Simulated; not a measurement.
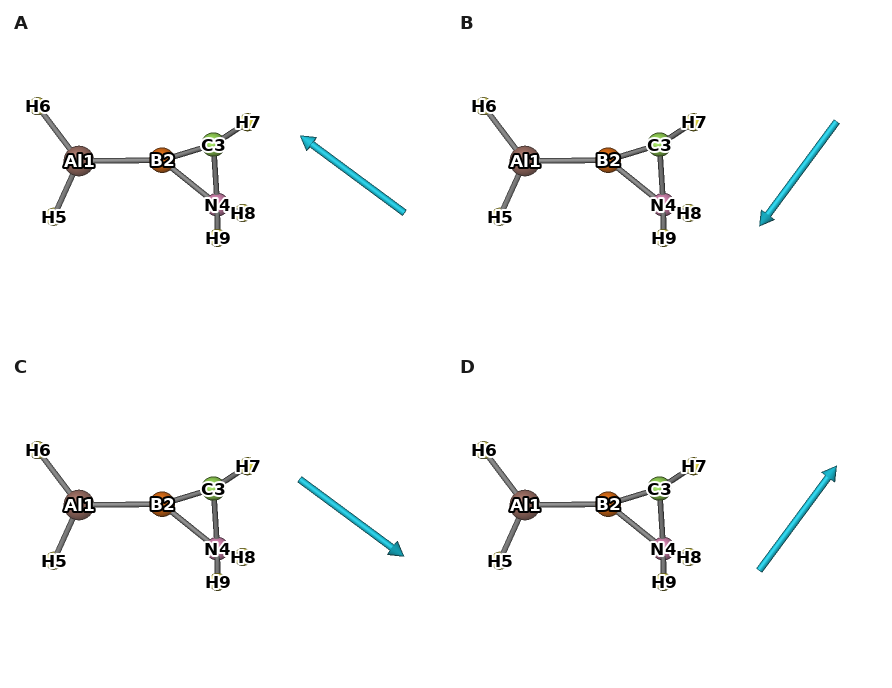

The same molecule four times, each with an arrow. The geometry was computed by an optimisation with PBE0-D4/def2-TZVP. No frequency run is at hand to confirm it as a minimum. Properties computed with RKS PBE0-D4/def2-TZVP.

Which arrow points along the dipole moment, from the negative to the positive end?

C. The dipole moment is 3.54 D; it points from the side of H6 to the side of H8, H9 (the outermost atoms at the two ends).

Timing: a run of the PBE0-D4/def2-TZVP calculation behind this (9 atoms in its input) took 41 s of wall time on 2 threads of Intel Xeon Platinum 8259CL. The host was shared, so the time is rough. The program was a development build.
